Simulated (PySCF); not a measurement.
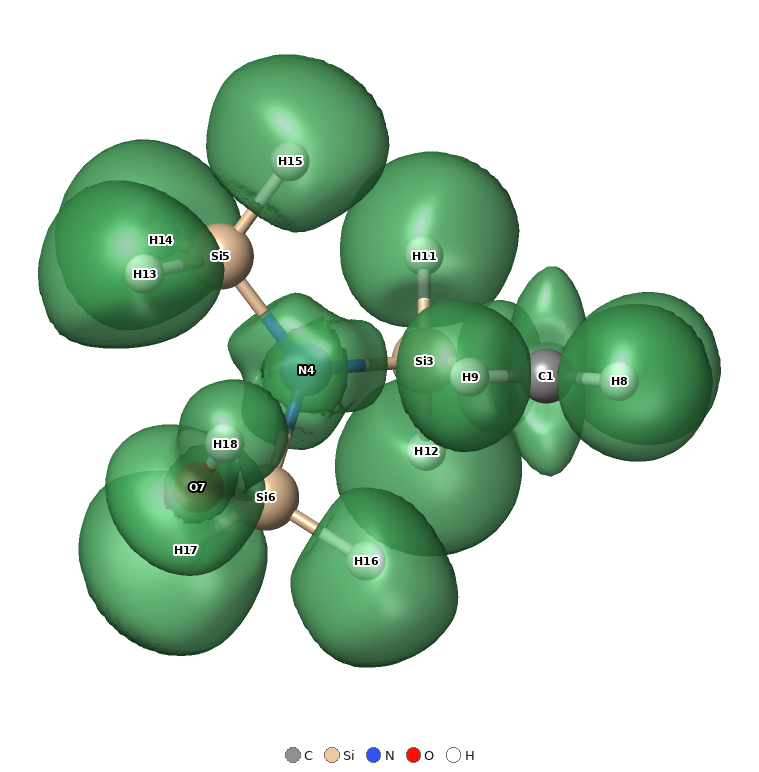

Figure 1: C₂H₁₁NOSi₃. Isosurface of the ELF at 0.75 (green), seen at an oblique angle. Only the valence region is drawn (cores and ρ < 0.01 e/Å³ removed).

Geometry: GFN2-xTB.

Level of theory: PBE0/pcSseg-1, SCF density, gas phase, non-relativistic (PySCF).

Input file:

```
{"job": {"kind": "nmr", "xc": "PBE0", "basis": "pcSseg-1"}, "charge": 0, "multiplicity": 1}
C      2.424440    -0.476790     0.477499
C      2.275088     0.403714    -0.498814
Si     0.621680     1.058059    -1.123268
N     -0.688300     0.272109    -0.279180
Si    -1.687438     1.191953     0.810051
Si    -1.109767    -1.360325    -0.729264
O     -1.741722    -2.181103     0.518658
H      3.388912    -0.832607     0.809082
H      1.568128    -0.884747     0.991923
H      3.162973     0.788286    -0.987310
H      0.526719     2.498928    -0.870826
H      0.495713     0.789000    -2.561463
H     -2.461250     0.269758     1.639601
H     -2.583139     2.066874     0.047069
H     -0.795911     1.985187     1.661580
H      0.119435    -1.997246    -1.197410
H     -2.209964    -1.403484    -1.683461
H     -1.314355    -2.181247     1.370595
```

Launched as:

```sh
OMP_NUM_THREADS=1 python probes_run.py task.json out
```

### What do the ELF domains correspond to?

The ELF exceeds this value in one region between bonded C–C atoms (shared pairs), one region between bonded C–Si atoms (shared pairs), ten regions around hydrogen nuclei, one region on N in which the atom's valence shell and bonds are merged and one joined region spread over several atoms (H, O), in which their bonds and any lone pairs are merged.

Values along some short contacts:
C–C (1.32 Å): the ELF peaks at about 0.90 between the atoms; a multiple bond. Si–O (1.62 Å): the ELF peaks at about 0.85 between the atoms; a polar covalent bond.

Cost: the PBE0/pcSseg-1 NMR shielding run behind this (18 atoms in its input) needed 2.1 min (wall time) on one thread of Intel Xeon at 2.5 GHz, with a peak memory of 0.88 GiB. The host was shared with other jobs, which can slow a run.
